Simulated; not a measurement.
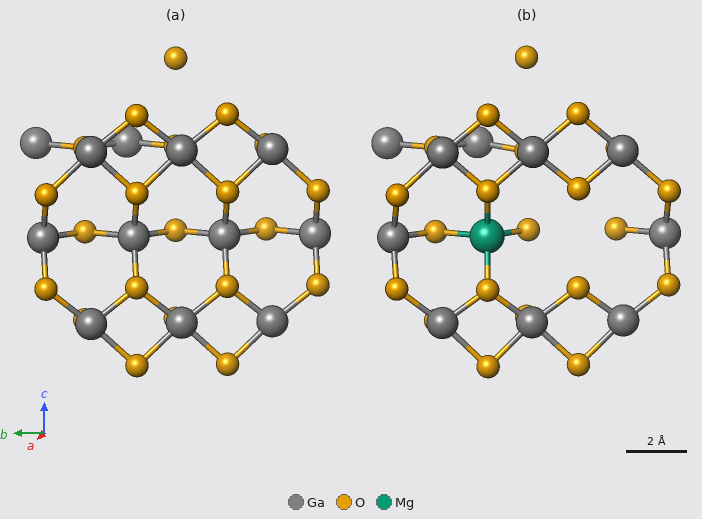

Left: perfect Ga₂O₃. Right: the same region with a pair of point defects, after relaxing the atoms in a supercell of 120 sites. Style: ball-and-stick. Shown: the atoms within 6.0 Å of one point, in a slice 3.4 Å thick across the line of sight, from a free direction.

Theory: DFT, PBEsol, PAW, plane waves. Settings: plane-wave cutoff 420 eV; k-point mesh 1 × 1 × 1; mesh shifted by (0.25, 0.25, 0.25); collinear spin. Fermi-Dirac smearing of 0.01 eV. A uniform background neutralises the charged cell. The axes drawn are those of the host's conventional cell.

Q: What kind of defect was made?

A: A gallium atom is replaced by magnesium and a gallium atom is taken out (a vacancy), the two sites 3.0 Å apart.

The charge state of the cell is −1.

Q: What does the relaxation do around it?

A: In the host the Ga atom has 4 O at 1.84 to 1.86 Å; the Mg atom ends with 4 O at 1.91 to 1.96 Å. Around the empty Ga site the host had 4 O at 1.84 to 1.86 Å; after relaxation the nearest atoms are 4 O at 1.85 to 2.00 Å. Of the host's atoms, an oxygen atom moves furthest from its site, by 0.16 Å. The Mg atom itself moves 0.10 Å from where it was put. The cell's net moment is 3.00 μB.

Limits of the set-up: the cell is charged, on a uniform background, and energies carry no finite-size correction.

Cost: the PBEsol relaxation behind this (119 atoms in its input) needed 37 s of wall time on one NVIDIA H100 GPU, with 4 threads of AMD EPYC 7R13. Launch command: `dft run in.yaml --threads 4 --pin off --max-ram 61750MiB --runs-dir r --events-out ev --progress --plain --backend cuda --devices 0, --max-vram 37GiB`. The machine was shared with other jobs. The program was a development build.
